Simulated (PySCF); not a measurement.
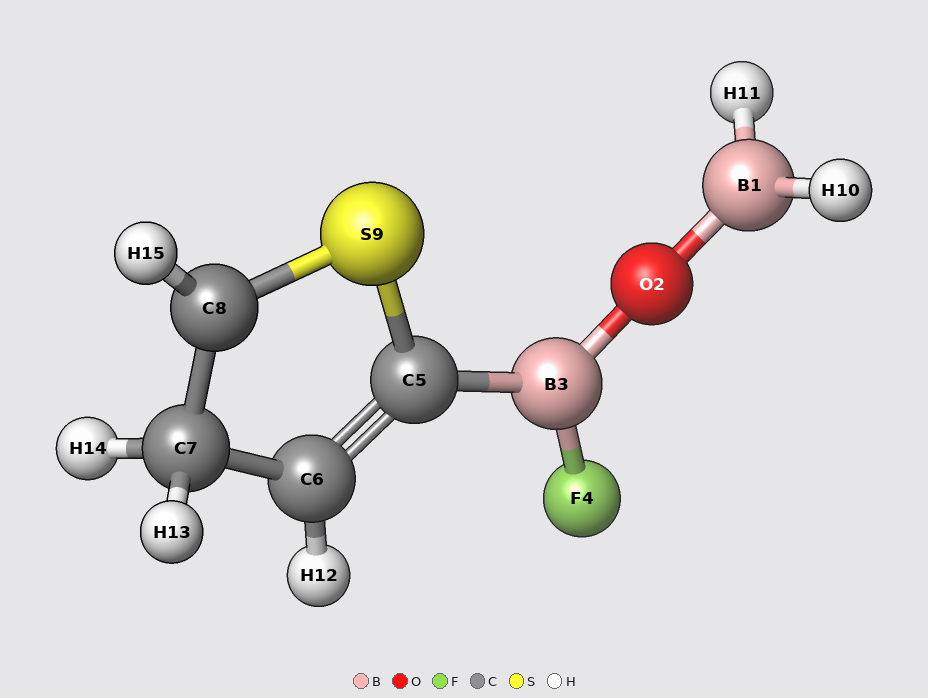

The species is neutral and a spin doublet. The computed structure is the end point of a GFN2-xTB optimisation. No frequency run is at hand to confirm it as a minimum. Properties computed with UKS B3LYP, pcH-1 on B C F H O S, non-relativistic (PySCF 2.14.0).

Give the isotropic hyperfine couplings (Fermi-contact term alone) of B1, O2, B3, F4, C5, C6, C7, C8, S9, H10, H11, H12, H13, H14, H15.

| atom | isotope | a_iso (MHz) |
| --- | --- | --- |
| B1 | 11B | 0.1 |
| O2 | 17O | 0.0 |
| B3 | 11B | 0.5 |
| F4 | 19F | −1.5 |
| C5 | 13C | −8.8 |
| C6 | 13C | 10.3 |
| C7 | 13C | −37.4 |
| C8 | 13C | 79.4 |
| S9 | 33S | 4.3 |
| H10 | 1H | −0.4 |
| H11 | 1H | −0.4 |
| H12 | 1H | −8.6 |
| H13 | 1H | 153.6 |
| H14 | 1H | 153.3 |
| H15 | 1H | −54.0 |

The geometry is semi-empirical. Around B such bond lengths and angles can be off by a tenth of an ångström or more and by several degrees, and values that hang on the shape move with them.

The PySCF run behind this (15 atoms in its input) needed 2.1 min of wall time on one thread of Arm Neoverse V1, with a peak memory of 1 GiB. The host was shared with other jobs, which can slow a run.
